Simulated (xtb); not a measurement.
# GFN2-xTB run of CH8FGeSi2 (SMILES F[CH2][GeH2][SiH2][SiH2])

What is the vertical doublet–quartet gap of CH8FGeSi2 at GFN2-xTB? 

The results are computed with xtb 6.7.1.

17 further runs of the same task are left out: 1 that didn't finish, 16 set aside as unsound or not needed.

### 1 The structure to begin with

The species is CH8FGeSi2 (13 atoms), meant as a doublet with charge 0. SMILES: `F[CH2][GeH2][SiH2][SiH2]`. Geometry: a GFN2-xTB relaxation, a rough one for these elements and not checked as a minimum. This is one conformer, not always the lowest.

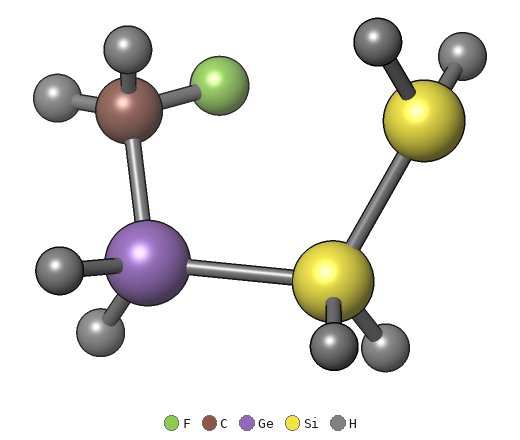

Viewed from a chosen angle; fluorine green, carbon brown, germanium purple, silicon yellow, hydrogen grey.

### 2 Energy and gradient at GFN2-xTB

Contents of xcontrol:

```
$chrg 0
$spin 1
$end
```

Contents of coord:

```
$coord
     -3.616236603868      0.185476619132      1.079506048692  f
     -1.788569085175      0.360729819930      2.960142590659  c
      1.140279640860     -1.786433694654      1.916503543812  ge
      1.748884836557     -1.098327720894     -2.460706873181  si
     -0.105616793105      2.478186839834     -4.014609768200  si
     -1.309542409843      2.365124525798      3.102514556888  h
     -2.697206097678     -0.219964120906      4.716888687895  h
      3.181750773294     -0.985511071254      3.766621008865  h
      0.442082529595     -4.393972287719      2.884402367584  h
      0.800355705563     -3.357268535749     -3.761575440113  h
      4.498682012284     -1.016899422184     -2.867035784498  h
     -2.820510727310      2.574657358496     -4.523966547832  h
      0.525646218826      4.894182792907     -2.798684390571  h
$end
```

Launch:

```console
xtb -I xcontrol --gfn 2 --grad -P 1 -- coord > out.txt 2> xtb.err
```

The program printed:

```text
* xtb version 6.7.1
[...]
          :  # basis functions                  46          :
[...]
          :  # electrons                        31          :
[...]
          :  Hamiltonian                  GFN2-xTB          :
[...]
          :  net charge                          0          :
          :  unpaired electrons                  1          :
[...]
   *** convergence criteria satisfied after 14 iterations ***
[...]
         ::                     SUMMARY                     ::
         :::::::::::::::::::::::::::::::::::::::::::::::::::::
         :: total energy             -16.265787488799 Eh    ::
         :: gradient norm              0.000322140039 Eh/a0 ::
         :: HOMO-LUMO gap              2.030537675922 eV    ::
         ::.................................................::
         :: SCC energy               -16.370800192517 Eh    ::
         :: -> isotropic ES            0.026434602356 Eh    ::
         :: -> anisotropic ES         -0.003254628553 Eh    ::
         :: -> anisotropic XC          0.000138386969 Eh    ::
         :: -> dispersion             -0.010008050308 Eh    ::
         :: repulsion energy           0.105012703718 Eh    ::
         :: add. restraining           0.000000000000 Eh    ::
         :: total charge              -0.000000000000 e     ::
         :::::::::::::::::::::::::::::::::::::::::::::::::::::
[...]
        16        1.0000           -0.2895752              -7.8797 (HOMO)
        17                         -0.2149543              -5.8492 (LUMO)
[...]
     #   Z          covCN         q      C6AA      α(0)
     1   9          0.795    -0.274    12.027     4.097
     2   6          3.512     0.032    21.463     6.848
     3  32          3.689     0.054   170.905    23.475
     4  14          3.711     0.353   100.807    19.226
     5  14          2.786     0.282   184.317    29.808
     6   1          0.924     0.023     2.694     2.567
     7   1          0.924     0.036     2.504     2.474
     8   1          0.933    -0.066     4.493     3.314
     9   1          0.934    -0.049     4.058     3.150
    10   1          0.917    -0.115     6.136     3.874
    11   1          0.916    -0.124     6.497     3.987
    12   1          0.919    -0.067     4.538     3.332
    13   1          0.917    -0.084     5.042     3.512
[...]
     #   Z sym  total        # sym  WBO       # sym  WBO       # sym  WBO
 ---------------------------------------------------------------------------
     1   9      1.015 --     2      0.916
     2   6      3.826 --     6      0.976     7      0.976     1      0.916
                             3      0.858
     3  32      3.559 --     8      0.866     9      0.862     2      0.858
                             4      0.728
     4  14      3.767 --     5      1.039    10      0.866    11      0.864
                             3      0.728
     5  14      2.966 --     4      1.039    12      0.894    13      0.892
     6   1      0.999 --     2      0.976
     7   1      0.998 --     2      0.976
     8   1      0.996 --     3      0.866
     9   1      0.997 --     3      0.862
    10   1      0.987 --     4      0.866
[...]
molecular dipole:
                 x           y           z       tot (Debye)
 q only:        0.721       0.427      -0.917
   full:        0.502       0.188      -0.156       1.418
molecular quadrupole (traceless):
[...]
          | TOTAL ENERGY              -16.265787488799 Eh   |
          | GRADIENT NORM               0.000322140039 Eh/α |
          | HOMO-LUMO GAP               2.030537675922 eV   |
           -------------------------------------------------
[...]
```

Standard error:

```text
normal termination of xtb
```

It took 0.046 s on 1 thread of Arm Neoverse N1, shared host.

### 3 The quartet, same level

Contents of detailed.inp:

```
$chrg 0
$spin 3
$end
```

Contents of coord:

```
$coord angs
    -1.9136300     0.0981500     0.5712500  F
    -0.9464700     0.1908900     1.5664400  C
     0.6034100    -0.9453400     1.0141700  Ge
     0.9254700    -0.5812100    -1.3021500  Si
    -0.0558900     1.3114000    -2.1244400  Si
    -0.6929800     1.2515700     1.6417800  H
    -1.4273000    -0.1164000     2.4960700  H
     1.6837100    -0.5215100     1.9932100  H
     0.2339400    -2.3251900     1.5263600  H
     0.4235300    -1.7765900    -1.9905400  H
     2.3806000    -0.5381200    -1.5171700  H
    -1.4925500     1.3624500    -2.3939800  H
     0.2781600     2.5898900    -1.4810000  H
$end
```

Launch:

```console
xtb coord --input detailed.inp --grad > run.log 2> xtb.err
```

The program printed:

```text
* xtb version 6.7.1
[...]
          :  # basis functions                  46          :
[...]
          :  # electrons                        31          :
[...]
          :  Hamiltonian                  GFN2-xTB          :
[...]
          :  net charge                          0          :
          :  unpaired electrons                  3          :
[...]
   *** convergence criteria satisfied after 19 iterations ***
[...]
         ::                     SUMMARY                     ::
         :::::::::::::::::::::::::::::::::::::::::::::::::::::
         :: total energy             -16.097949141363 Eh    ::
         :: gradient norm              0.040602390341 Eh/a0 ::
         :: HOMO-LUMO gap              0.455823039761 eV    ::
         ::.................................................::
         :: SCC energy               -16.202961845084 Eh    ::
         :: -> isotropic ES            0.017427448340 Eh    ::
         :: -> anisotropic ES         -0.002472624263 Eh    ::
         :: -> anisotropic XC         -0.007627778185 Eh    ::
         :: -> dispersion             -0.009873631458 Eh    ::
         :: repulsion energy           0.105012703721 Eh    ::
         :: add. restraining           0.000000000000 Eh    ::
         :: total charge              -0.000000000015 e     ::
         :::::::::::::::::::::::::::::::::::::::::::::::::::::
[...]
        17        0.9999           -0.1997038              -5.4342 (HOMO)
        18        0.0001           -0.1829526              -4.9784 (LUMO)
[...]
     #   Z          covCN         q      C6AA      α(0)
     1   9          0.795    -0.269    11.975     4.088
     2   6          3.512     0.028    21.535     6.860
     3  32          3.689     0.083   170.284    23.433
     4  14          3.711     0.305   102.065    19.345
     5  14          2.786     0.236   186.491    29.983
     6   1          0.924     0.029     2.608     2.525
     7   1          0.924     0.036     2.507     2.476
     8   1          0.933    -0.065     4.479     3.309
     9   1          0.934    -0.056     4.248     3.223
    10   1          0.917    -0.108     5.857     3.785
    11   1          0.916    -0.127     6.600     4.018
    12   1          0.919    -0.042     3.893     3.086
    13   1          0.917    -0.048     4.054     3.149
[...]
     #   Z sym  total        # sym  WBO       # sym  WBO       # sym  WBO
 ---------------------------------------------------------------------------
     1   9      1.020 --     2      0.919
     2   6      3.827 --     6      0.975     7      0.973     1      0.919
                             3      0.842
     3  32      3.499 --     8      0.852     2      0.842     9      0.840
                             4      0.630
     4  14      3.660 --     5      1.114    11      0.854    10      0.846
                             3      0.630
     5  14      2.974 --     4      1.114    12      0.842    13      0.836
     6   1      0.999 --     2      0.975
     7   1      0.998 --     2      0.973
     8   1      0.994 --     3      0.852
     9   1      0.991 --     3      0.840
    10   1      0.987 --     4      0.846
[...]
molecular dipole:
                 x           y           z       tot (Debye)
 q only:        0.597       0.582      -0.805
   full:        0.318       0.098       0.085       0.872
molecular quadrupole (traceless):
[...]
          | TOTAL ENERGY              -16.097949141363 Eh   |
          | GRADIENT NORM               0.040602390341 Eh/α |
          | HOMO-LUMO GAP               0.455823039761 eV   |
           -------------------------------------------------
[...]
```

Standard error:

```text
normal termination of xtb
```

Run time: 0.046 s. Hardware: 1 thread of Arm Neoverse N1, shared host.

### 4 What came out

At GFN2-xTB:

| quantity | value |
| --- | --- |
| doublet: total energy | -16.26579 Eh |
| doublet: dipole moment | 1.42 D |
| doublet: HOMO energy (partly filled) | -7.88 eV |
| doublet: LUMO energy | -5.85 eV |
| doublet: dispersion energy | -26.28 kJ/mol |
| doublet: largest force on an atom | 0.007 eV/Å |
| doublet: mean polarisability (D4 model) | 109.7 bohr³ |
| quartet: total energy | -16.09795 Eh |
| quartet: dipole moment | 0.87 D |
| quartet: HOMO energy (partly filled) | -5.43 eV |
| quartet: LUMO energy | -4.98 eV |
| quartet: dispersion energy | -25.92 kJ/mol |
| quartet: largest force on an atom | 1.418 eV/Å |
| quartet: mean polarisability (D4 model) | 109.3 bohr³ |
| vertical energy of the quartet above the doublet | 4.567 eV |

In words: The method runs without spin polarisation, so open shells lack the exchange term that lowers high spin: such gaps come out too high and can have the wrong sign. At this shape the quartet lies 4.57 eV (441 kJ/mol) above the doublet.
